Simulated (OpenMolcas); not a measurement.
# CHFO (formyl fluoride), step by step

Aim: a single-point energy (UHF/STO-3G), then a single-point energy (CASSCF(4,4)/STO-3G), then a single-point energy (CASPT2(4,4)/STO-3G), then the energy (SC-NEVPT2(4,4)/STO-3G), then the energy (MRCI(4,4)/STO-3G) of CHFO (formyl fluoride). 

The results are computed with OpenMolcas 26.06.

2 further runs of the same task are left out: 2 that didn't finish.

## 1. The molecule

CHFO has 4 atoms, charge 0, and is taken as a singlet. As SMILES, `O=CF`. The C2–F3 distance was set to 3.353 Å, away from the relaxed value. At this shape a bond of the SMILES string is far longer than usual.

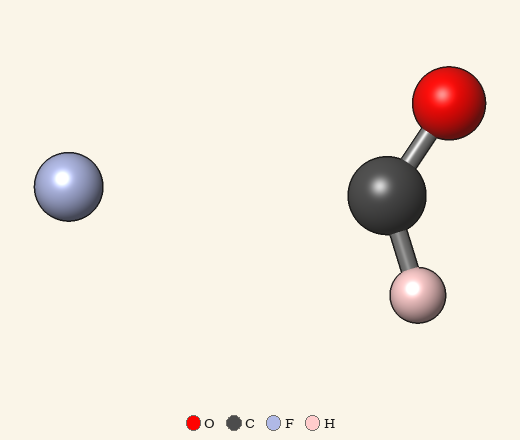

The structure, seen from a chosen angle (oxygen red, carbon dark grey, fluorine light blue, hydrogen pink).

## 2. A single-point energy at UHF/STO-3G (run 1)

Input file step1.input:

```
>>> EXPORT MOLCAS_PRINT=2

&GATEWAY
  BasLib
  $CurrDir
  Coord
  4
  angstrom
  O       -1.840824       1.942281       1.136393
  C       -1.000884       1.819601       0.329343
  F        0.584370      -1.090860      -0.181350
  H       -0.596094       2.567771      -0.365147
  Basis
  STO-3G
  Group
  NoSym

&SEWARD

&SCF
  UHF
  Scramble
  0.25
  PrOrbitals
  1 1
```

The basis set STO-3G is read from a file made from the Basis Set Exchange's data (not shown).

Launch:

```console
$ export MOLCAS_MEM=1860
$ pymolcas step1.input > step1.log
```

The log of the run:

```text
--- Start Module: gateway ---
[...]
--- Stop Module: gateway /rc=_RC_ALL_IS_WELL_ ---
--- Start Module: seward ---
[...]
      Basis functions           16
--- Stop Module: seward /rc=_RC_ALL_IS_WELL_ ---
--- Start Module: scf ---
[...]
       Convergence after  57 Iterations
[...]
::    Total SCF energy                               -209.7184159276
[...]
      Total spin, S                                     0.6771816606
[...]
      Total electronic charge=   24.000000
      Total            charge=   -0.000000
[...]
      Dipole Moment (debye):
      Origin of the operator (angstrom)=   -0.6448    0.7243    0.3816
                   X=  7.4411E-01               Y=  4.4520E-01               Z= -9.2589E-01           Total=  1.2685E+00
      Quadrupole Moment (debye*angstrom):
[...]
--- Stop Module: scf /rc=_RC_ALL_IS_WELL_ ---
[...]
```

Wall time 2.7 s (1 thread of Arm Neoverse V1, shared host); peak memory 0.37 GiB.

## 3. The energy at CASSCF(4,4)/STO-3G (run 2)

Input file step2.inp:

```
&GATEWAY
BasLib = $CurrDir
Coord
4
angstrom
O       -1.840824       1.942281       1.136393
C       -1.000884       1.819601       0.329343
F        0.584370      -1.090860      -0.181350
H       -0.596094       2.567771      -0.365147
Basis = STO-3G
Group = NoSym
&SEWARD
&RASSCF
FileOrb = $CurrDir/step1.UnaOrb
Spin = 1
Nactel = 4 0 0
Inactive = 10
Ras2 = 4
OrbListing = Nothing
OrbAppear = Compact
```

The basis set STO-3G is read from a file made from the Basis Set Exchange's data (not shown).

Launch:

```console
$ export MOLCAS_MEM=1860
$ pymolcas step2.inp > step2.log
```

The log of the run:

```text
--- Start Module: gateway ---
[...]
--- Stop Module: gateway /rc=_RC_ALL_IS_WELL_ ---
--- Start Module: seward ---
[...]
      Basis functions           16
--- Stop Module: seward /rc=_RC_ALL_IS_WELL_ ---
--- Start Module: rasscf ---
[...]
      Number of active orbitals                  4
[...]
      Spin quantum number                      0.0
[...]
      Active orbitals                            4
[...]
      Number of CSFs                            20
[...]
      Number of root(s) required                 1
[...]
      Convergence after  9 iterations
[...]
      printout of CI-coefficients larger than  0.05 for root  1
      energy=    -209.757995
      conf/sym  1111     Coeff  Weight
             1  2200  -0.68861 0.47419
             6  2020   0.68661 0.47143
            10  udud   0.06803 0.00463
            14  0202   0.15549 0.02418
            20  0022  -0.15503 0.02404
      Natural orbitals and occupation numbers for root  1
      sym 1:   1.897404   1.002900   0.997100   0.102596
      ************************************************************************************************************************
      *                                                    Final results                                                     *
[...]
::    RASSCF root number  1 Total energy:   -209.75799517
[...]
      Total electronic charge=   24.000000
      Total            charge=   -0.000000
[...]
      Dipole Moment (debye):
      Origin of the operator (angstrom)=   -0.6448    0.7243    0.3816
                   X=  6.2839E-01               Y=  4.4212E-01               Z= -8.0693E-01           Total=  1.1142E+00
      Quadrupole Moment (debye*angstrom):
[...]
--- Stop Module: rasscf /rc=_RC_ALL_IS_WELL_ ---
[...]
```

It took 1.7 s on 1 thread of Arm Neoverse V1, shared host; peak memory 0.37 GiB.

## 4. The energy at CASPT2(4,4)/STO-3G (run 3)

Input file step3.inp:

```
* CHFO CASPT2

&gateway
 baslib
 $CurrDir
 coord
 4
 angstrom
 O       -1.840824       1.942281       1.136393
 C       -1.000884       1.819601       0.329343
 F        0.584370      -1.090860      -0.181350
 H       -0.596094       2.567771      -0.365147
 basis
 STO-3G
 group
 NoSym

&seward

&rasscf
 fileorb
 $CurrDir/step2.RasOrb
 spin
 1
 nactel
 4 0 0
 inactive
 10
 ras2
 4
 orblisting
 Nothing
 orbappear
 Compact

&caspt2
 imaginary
 0.1
 frozen
 3
```

The basis set STO-3G is read from a file made from the Basis Set Exchange's data (not shown).

Launch:

```console
$ export MOLCAS_MEM=1860
$ pymolcas step3.inp > step3.log
```

The log of the run:

```text
--- Start Module: gateway ---
[...]
--- Stop Module: gateway /rc=_RC_ALL_IS_WELL_ ---
[...]
      Basis functions           16
[...]
--- Start Module: rasscf ---
[...]
      Number of active orbitals                  4
[...]
      Spin quantum number                      0.0
[...]
      Active orbitals                            4
[...]
      Number of CSFs                            20
[...]
      Number of root(s) required                 1
[...]
      Convergence after  4 iterations
[...]
      printout of CI-coefficients larger than  0.05 for root  1
      energy=    -209.757995
      conf/sym  1111     Coeff  Weight
             1  2200  -0.68861 0.47419
             6  2020   0.68661 0.47143
            10  udud   0.06804 0.00463
            14  0202   0.15549 0.02418
            20  0022  -0.15503 0.02404
      Natural orbitals and occupation numbers for root  1
      sym 1:   1.897404   1.002905   0.997095   0.102596
      ************************************************************************************************************************
      *                                                    Final results                                                     *
[...]
::    RASSCF root number  1 Total energy:   -209.75799517
[...]
      Total electronic charge=   24.000000
      Total            charge=   -0.000000
[...]
      Dipole Moment (debye):
      Origin of the operator (angstrom)=   -0.6448    0.7243    0.3816
                   X=  6.2840E-01               Y=  4.4209E-01               Z= -8.0693E-01           Total=  1.1142E+00
      Quadrupole Moment (debye*angstrom):
[...]
--- Stop Module: rasscf /rc=_RC_ALL_IS_WELL_ ---
--- Start Module: caspt2 ---
[...]
 ###    WARNING: User changed nr of frozen orbitals.                         ###
 ###############################################################################
[...]
      E2 (Variational):          -0.0712604060
      Total energy:            -209.8292555777
[...]
      Reference weight:           0.96834
[...]
::    CASPT2 Root  1     Total energy:   -209.82925558
[...]
--- Stop Module: caspt2 /rc=_RC_ALL_IS_WELL_ ---
[...]
```

Wall time 1.7 s (1 thread of Arm Neoverse V1, shared host); peak memory 0.37 GiB.

## 5. A single-point energy at SC-NEVPT2(4,4)/STO-3G (run 4)

Input file step4.inp:

```
>>> EXPORT MOLCAS_PRINT=2
&GATEWAY
BasLib=$CurrDir
Coord
4
angstrom
O       -1.840824       1.942281       1.136393
C       -1.000884       1.819601       0.329343
F        0.584370      -1.090860      -0.181350
H       -0.596094       2.567771      -0.365147
Basis=STO-3G
Group=NoSym
&SEWARD
&RASSCF
FileOrb=$CurrDir/step2.RasOrb
Spin=1
Nactel=4 0 0
Inactive=10
Ras2=4
OrbListing=Nothing
OrbAppear=Compact
&CASPT2
SC-NEVPT2
Frozen=3
```

The basis set STO-3G is read from a file made from the Basis Set Exchange's data (not shown).

Launch:

```console
$ export MOLCAS_MEM=1860
$ pymolcas step4.inp > step4.log
```

The log of the run:

```text
--- Start Module: gateway ---
[...]
--- Stop Module: gateway /rc=_RC_ALL_IS_WELL_ ---
[...]
      Basis functions           16
[...]
--- Start Module: rasscf ---
[...]
      Number of active orbitals                  4
[...]
      Spin quantum number                      0.0
[...]
      Active orbitals                            4
[...]
      Number of CSFs                            20
[...]
      Number of root(s) required                 1
[...]
      Convergence after  4 iterations
[...]
      printout of CI-coefficients larger than  0.05 for root  1
      energy=    -209.757995
      conf/sym  1111     Coeff  Weight
             1  2200  -0.68861 0.47419
             6  2020   0.68661 0.47143
            10  udud   0.06804 0.00463
            14  0202   0.15549 0.02418
            20  0022  -0.15503 0.02404
      Natural orbitals and occupation numbers for root  1
      sym 1:   1.897404   1.002905   0.997095   0.102596
      ************************************************************************************************************************
      *                                                    Final results                                                     *
[...]
::    RASSCF root number  1 Total energy:   -209.75799517
[...]
      Total electronic charge=   24.000000
      Total            charge=   -0.000000
[...]
      Dipole Moment (debye):
      Origin of the operator (angstrom)=   -0.6448    0.7243    0.3816
                   X=  6.2840E-01               Y=  4.4209E-01               Z= -8.0693E-01           Total=  1.1142E+00
      Quadrupole Moment (debye*angstrom):
[...]
--- Stop Module: rasscf /rc=_RC_ALL_IS_WELL_ ---
--- Start Module: caspt2 ---
[...]
 ###    WARNING: User changed nr of frozen orbitals.                         ###
 ###############################################################################
[...]
      E2 (Variational):          -0.0712062574
[...]
      E2 (Variational):          -0.0708599228
      Total energy:            -209.8288550945
[...]
      Reference weight:           0.96885
[...]
::    SC-NEVPT2 Root  1     Total energy:   -209.82885509
[...]
--- Stop Module: caspt2 /rc=_RC_ALL_IS_WELL_ ---
[...]
```

Wall time 1.7 s (1 thread of Arm Neoverse V1, shared host); peak memory 0.37 GiB.

## 6. The energy at MRCI(4,4)/STO-3G (run 5)

Input file step5.input:

```
* CHFO MRCI
&GATEWAY
BasLib=$CurrDir
Coord
4
angstrom
O       -1.840824       1.942281       1.136393
C       -1.000884       1.819601       0.329343
F        0.584370      -1.090860      -0.181350
H       -0.596094       2.567771      -0.365147
Basis=STO-3G
Group=NoSym
&SEWARD
&RASSCF
FileOrb=$CurrDir/step2.RasOrb
Spin=1
Nactel=4 0 0
Inactive=10
Ras2=4
OrbListing=Nothing
OrbAppear=Compact
&MOTRA
LumOrb
Frozen=3
&GUGA
Electrons=18
Spin=1
Inactive=7
Active=4
CIAll=1
&MRCI
SDCI
```

The basis set STO-3G is read from a file made from the Basis Set Exchange's data (not shown).

Launch:

```console
$ export MOLCAS_MEM=1860
$ pymolcas step5.input > step5.log
```

The log of the run:

```text
--- Start Module: gateway ---
[...]
--- Stop Module: gateway /rc=_RC_ALL_IS_WELL_ ---
[...]
      Basis functions           16
[...]
      Number of active orbitals                  4
[...]
      Spin quantum number                      0.0
[...]
      Active orbitals                            4
[...]
      Number of CSFs                            20
[...]
      Number of root(s) required                 1
[...]
      Convergence after  4 iterations
[...]
      printout of CI-coefficients larger than  0.05 for root  1
      energy=    -209.757995
      conf/sym  1111     Coeff  Weight
             1  2200  -0.68861 0.47419
             6  2020   0.68661 0.47143
            10  udud   0.06804 0.00463
            14  0202   0.15549 0.02418
            20  0022  -0.15503 0.02404
      Natural orbitals and occupation numbers for root  1
      sym 1:   1.897404   1.002905   0.997095   0.102596
      ************************************************************************************************************************
      *                                                    Final results                                                     *
[...]
::    RASSCF root number  1 Total energy:   -209.75799517
[...]
      Dipole Moment (debye):
      Origin of the operator (angstrom)=   -0.6448    0.7243    0.3816
                   X=  6.2840E-01               Y=  4.4209E-01               Z= -8.0693E-01           Total=  1.1142E+00
      Quadrupole Moment (debye*angstrom):
[...]
      *** WARNING: Default frozen orbitals is overwritten by user input.
      *** Default values:   3
[...]
--- Start Module: guga ---
[...]
--- Stop Module: guga /rc=_RC_ALL_IS_WELL_ ---
--- Start Module: mrci ---
[...]
       (But an ACPF correction will be computed)
       USE THE DEFAULT ACPF G-VALUE GFAC=  0.11111111111111110
[...]
                      CI ENERGY:  -209.84739286
[...]
                ACPF CORRECTION:    -0.00553831
[...]
      Total electronic charge=   24.000000
      Total            charge=    0.000000
[...]
     ACPF CORRECTION:     -0.00553831
[...]
  CI State   1     Total energy:   -209.84739286     QDav:     -0.00627922     QACPF:     -0.00553831
[...]
--- Stop Module: mrci /rc=_RC_ALL_IS_WELL_ ---
[...]
```

Wall time 3.3 s (1 thread of Arm Neoverse V1, shared host); peak memory 0.37 GiB.

## 7. Outcome

| quantity | value |
| --- | --- |
| run 1, UHF/STO-3G: total energy | -209.71842 Eh |
| run 1, UHF/STO-3G: dipole moment | 1.27 D |
| run 1, UHF/STO-3G: HOMO energy | -7.75 eV |
| run 1, UHF/STO-3G: LUMO energy | 7.79 eV |
| run 1, UHF/STO-3G: HOMO–LUMO gap | 15.54 eV |
| run 1, UHF/STO-3G: ⟨S²⟩ | 1.136 |
| run 2, CASSCF(4,4)/STO-3G: total energy | -209.75800 Eh |
| run 2, CASSCF(4,4)/STO-3G: dipole moment (CASSCF density) | 1.11 D |
| run 3, CASPT2(4,4)/STO-3G: total energy | -209.82926 Eh |
| run 3, CASPT2(4,4)/STO-3G: dipole moment (CASSCF density) | 1.11 D |
| run 4, SC-NEVPT2(4,4)/STO-3G: total energy | -209.82886 Eh |
| run 4, SC-NEVPT2(4,4)/STO-3G: dipole moment (CASSCF density) | 1.11 D |
| run 5, MRCI(4,4)/STO-3G: total energy | -209.84739 Eh |
| run 5, MRCI(4,4)/STO-3G: dipole moment (CASSCF density) | 1.11 D |

What this shows: ⟨S²⟩ (run 1, UHF/STO-3G) is 1.14 where a pure singlet has 0.00: the reference is spin-contaminated. Mulliken charges (run 1, UHF/STO-3G) run from -0.18 on O1 to +0.12 on C2. Mulliken charges (run 3, CASPT2(4,4)/STO-3G) of the CASSCF density run from -0.16 on O1 to +0.10 on C2. Mulliken charges (run 4, SC-NEVPT2(4,4)/STO-3G) of the CASSCF density run from -0.16 on O1 to +0.10 on C2; they depend strongly on the basis. Mulliken charges (run 5, MRCI(4,4)/STO-3G) of the CASSCF density run from -0.16 on O1 to +0.10 on C2; they depend strongly on the basis.
